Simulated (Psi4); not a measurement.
# Run report: SiH₄, single-point calculation

System: SiH₄, SMILES [SiH4].
Method: HF/cc-pVQZ, RHF (Psi4 1.11).

The geometry comes from this level: PBE0-D4/def2-TZVP.

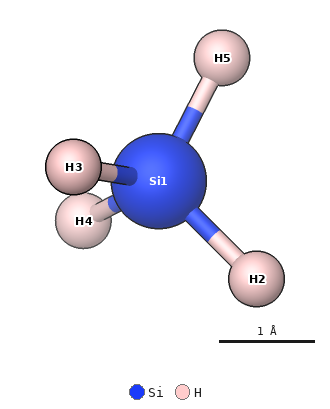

The input geometry (ball-and-stick view, seen at an oblique angle; atoms are numbered from 1 in the order of the input). Bond lengths as drawn: H–Si 1.48 Å.

Input (run.py)
```python
import psi4

psi4.set_memory('1600 MB')
psi4.set_num_threads(1)
psi4.set_output_file('h4si.out', False)

mol = psi4.geometry("""
0 1
Si     0.000000     0.000000    -0.000100
H      0.967600    -0.688400     0.890900
H     -1.331000     0.044900     0.656000
H     -0.105100    -0.740300    -1.282600
H      0.468500     1.383800    -0.264200
symmetry c1
""")

psi4.set_options(dict(basis='cc-pVQZ', reference='rhf', puream=True, scf_type='df'))

E = psi4.energy("scf")
print('E =', round(E, 9))
```

Run on 1 thread of Intel Xeon @ 2.50GHz (Skylake/Cascade Lake), 16 GiB of memory available, shared host.

Run as:
```bash
python run.py
```

The program's output
```
Psi4 1.11 release

   => Loading Basis Set <=

    Name: CC-PVQZ
    Role: ORBITAL
    Keyword: BASIS

         ---------------------------------------------------------
                                   SCF
                              RHF Reference
                        1 Threads,   1525 MiB Core
         ---------------------------------------------------------

  ==> Geometry <==

    Molecular point group: c1
    Full point group: C1

    Geometry (in Angstrom), charge = 0, multiplicity = 1:

       Center              X                  Y                   Z               Mass
    ------------   -----------------  -----------------  -----------------  -----------------
         SI           0.000000000000     0.000000000000    -0.000015743219    27.976926534650
         H            0.967600000000    -0.688400000000     0.890984256781     1.007825032230
         H           -1.331000000000     0.044900000000     0.656084256781     1.007825032230
         H           -0.105100000000    -0.740300000000    -1.282515743219     1.007825032230
         H            0.468500000000     1.383800000000    -0.264115743219     1.007825032230

  Running in c1 symmetry.

  Rotational constants: A =      2.84607  B =      2.84604  C =      2.84571 [cm^-1]
  Rotational constants: A =  85323.15486  B =  85321.99254  C =  85312.20167 [MHz]
  Nuclear repulsion =   21.270588269772578

  Charge       = 0
  Multiplicity = 1
  Electrons    = 18
  Nalpha       = 9
  Nbeta        = 9

  ==> Algorithm <==

  SCF Algorithm Type is DF.
  DIIS enabled.
  MOM disabled.
  Fractional occupation disabled.
  Guess Type is SAD.
  Energy threshold   = 1.00e-06
  Density threshold  = 1.00e-06
  Integral threshold = 1.00e-12

  ==> Primary Basis <==

  Basis Set: CC-PVQZ
    Blend: CC-PVQZ
    Number of shells: 57
    Number of basis functions: 179
    Number of Cartesian functions: 214
    Spherical Harmonics?: true
    Max angular momentum: 4

   => Loading Basis Set <=

    Name: (CC-PVQZ AUX)
    Role: JKFIT
    Keyword: DF_BASIS_SCF

  ==> Integral Setup <==

  DFHelper Memory: AOs need 0.093 GiB; user supplied 1.118 GiB.
  SCF_SUBTYPE=INCORE selected. In-core MEM_DF algorithm will be used.
  Using in-core AOs.

  ==> MemDFJK: Density-Fitted J/K Matrices <==

    J tasked:                   Yes
    K tasked:                   Yes
    wK tasked:                   No
    Memory [MiB]:              1144
    Algorithm:                 Core
    Schwarz Cutoff:           1E-12
    Mask sparsity (%):       0.0375
    Fitting Condition:        1E-10

   => Auxiliary Basis Set <=

  Basis Set: (CC-PVQZ AUX)
    Blend: CC-PVQZ-JKFIT
    Number of shells: 92
    Number of basis functions: 352
    Number of Cartesian functions: 455
    Spherical Harmonics?: true
    Max angular momentum: 5

  Minimum eigenvalue in the overlap matrix is 1.4138461052E-04.
  Reciprocal condition number of the overlap matrix is 2.1209044720E-05.
    Using symmetric orthogonalization.

  ==> Pre-Iterations <==

  SCF Guess: Superposition of Atomic Densities via on-the-fly atomic UHF (no occupation information).

   -------------------------
    Irrep   Nso     Nmo
   -------------------------
     A        179     179
   -------------------------
    Total     179     179
   -------------------------

  ==> Iterations <==

                           Total Energy        Delta E     RMS |[F,P]|

   @DF-RHF iter SAD:  -290.75256921160508   -2.90753e+02   0.00000e+00
   @DF-RHF iter   1:  -291.23670094153550   -4.84132e-01   8.26941e-04 ADIIS/DIIS
   @DF-RHF iter   2:  -291.26241374193694   -2.57128e-02   2.64164e-04 ADIIS/DIIS
   @DF-RHF iter   3:  -291.26550575185854   -3.09201e-03   8.21906e-05 DIIS
   @DF-RHF iter   4:  -291.26591657135305   -4.10819e-04   7.01842e-06 DIIS
   @DF-RHF iter   5:  -291.26591889672505   -2.32537e-06   9.93562e-07 DIIS
   @DF-RHF iter   6:  -291.26591893763867   -4.09136e-08   1.01522e-07 DIIS
  Energy and wave function converged.

  ==> Post-Iterations <==

    Orbital Energies [Eh]
    ---------------------

    Doubly Occupied:

       1A    -68.772897     2A     -6.122661     3A     -4.228852
       4A     -4.228852     5A     -4.228851     6A     -0.729135
       7A     -0.485848     8A     -0.485824     9A     -0.485806

    Virtual:

      10A      0.122295    11A      0.122306    12A      0.122311
      13A      0.145382    14A      0.212759    15A      0.212761
      16A      0.212764    17A      0.260754    18A      0.260756
      19A      0.318464    20A      0.329040    21A      0.329052
      22A      0.329058    23A      0.459752    24A      0.548719
      25A      0.548746    26A      0.548770    27A      0.675153
      28A      0.675163    29A      0.675180    30A      0.757965
      31A      0.757969    32A      0.757980    33A      0.782332
      34A      0.782335    35A      0.861570    36A      0.861575
      37A      0.861585    38A      0.913859    39A      0.977771
      40A      0.977783    41A      0.977783    42A      1.048901
      43A      1.048969    44A      1.048996    45A      1.102366
      46A      1.102398    47A      1.163046    48A      1.206340
      49A      1.206346    50A      1.206352    51A      1.381973
      52A      1.479948    53A      1.479980    54A      1.479986
      55A      1.816680    56A      1.816687    57A      1.816700
      58A      1.979126    59A      1.979140    60A      1.979162
      61A      2.012590    62A      2.012619    63A      2.061280
      64A      2.218084    65A      2.218088    66A      2.218121
      67A      2.283012    68A      2.283015    69A      2.290239
      70A      2.307116    71A      2.307128    72A      2.307217
      73A      2.465007    74A      2.465059    75A      2.465102
      76A      2.512694    77A      2.512729    78A      2.512746
      79A      2.532647    80A      2.532752    81A      2.532807
      82A      2.627090    83A      2.627124    84A      2.627136
      85A      2.629199    86A      2.629247    87A      2.743396
      88A      2.866122    89A      2.866160    90A      2.866184
      91A      2.934066    92A      2.934080    93A      2.934100
      94A      3.072652    95A      3.072682    96A      3.072736
      97A      3.184443    98A      3.184449    99A      3.414257
     100A      3.414267   101A      3.536017   102A      3.536066
     103A      3.536102   104A      3.644950   105A      3.758270
     106A      3.758339   107A      3.758348   108A      3.856614
     109A      3.856638   110A      3.856665   111A      3.876899
     112A      6.077838   113A      6.086240   114A      6.086284
     115A      6.086301   116A      6.138454   117A      6.138475
     118A      6.138477   119A      6.264578   120A      6.296466
     121A      6.296492   122A      6.296525   123A      6.460894
     124A      6.461056   125A      6.461232   126A      6.467636
     127A      6.467667   128A      6.606382   129A      6.606409
     130A      6.606465   131A      6.653470   132A      6.742218
     133A      6.742254   134A      6.742261   135A      6.972930
     136A      6.972931   137A      7.089897   138A      7.089966
     139A      7.089997   140A      7.620930   141A      7.620967
     142A      7.621128   143A      7.896602   144A      8.019872
     145A      8.019880   146A      8.020029   147A      8.149112
     148A      8.149120   149A      8.256158   150A      8.284234
     151A      8.284239   152A      8.284305   153A      8.326853
     154A      8.326863   155A      8.326923   156A      8.466821
     157A      8.466892   158A      8.466898   159A      8.505133
     160A      8.505148   161A      8.519982   162A      8.520001
     163A      8.520021   164A      8.937734   165A      8.937861
     166A      8.937914   167A      9.074207   168A      9.074321
     169A      9.074337   170A      9.132782   171A      9.132838
     172A      9.353704   173A      9.353739   174A      9.353759
     175A      9.606639   176A     10.504726   177A     10.504926
     178A     10.505139   179A     13.888506

    Final Occupation by Irrep:
              A
    DOCC [     9 ]
    NA   [     9 ]
    NB   [     9 ]

  @DF-RHF Final Energy:  -291.26591893763867

   => Energetics <=

    Nuclear Repulsion Energy =             21.2705882697725777
    One-Electron Energy =                -445.5356275395938610
    Two-Electron Energy =                 132.9991203321825992
    Total Energy =                       -291.2659189376386735

Computation Completed

Properties will be evaluated at   0.000000,   0.000000,   0.000000 [a0]

Properties computed using the SCF density matrix

 Multipole Moments:

 ------------------------------------------------------------------------------------
     Multipole            Electronic (a.u.)      Nuclear  (a.u.)        Total (a.u.)
 ------------------------------------------------------------------------------------

 L = 1.  Multiply by 2.5417464519 to convert [e a0] to [Debye]
 Dipole X            :         -0.0000016            0.0000000           -0.0000016
 Dipole Y            :         -0.0000096            0.0000000           -0.0000096
 Dipole Z            :         -0.0006492            0.0004094           -0.0002398
 Magnitude           :                                                    0.0002400

 ------------------------------------------------------------------------------------

	total time  =          3 seconds =       0.05 minutes
```

Standard output
```
E = -291.265918938
```

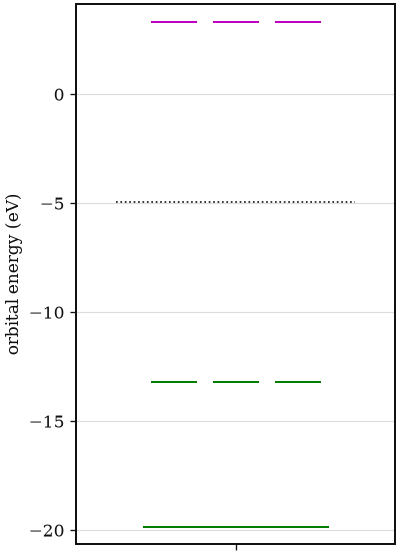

Orbital energies near the frontier; the dotted line parts filled from empty levels, and levels within 0.02 eV of each other stand side by side. Highest filled −13.22 eV, lowest empty 3.33 eV, 16.55 eV apart.

Results in brief

```csv
quantity,value
outcome,converged
total energy,−291.265919 hartree
basis functions,179
HOMO,−13.22 eV
LUMO,3.33 eV
dipole moment,0.00 D
wall time,3.9 s
peak memory,0.38 GiB
```
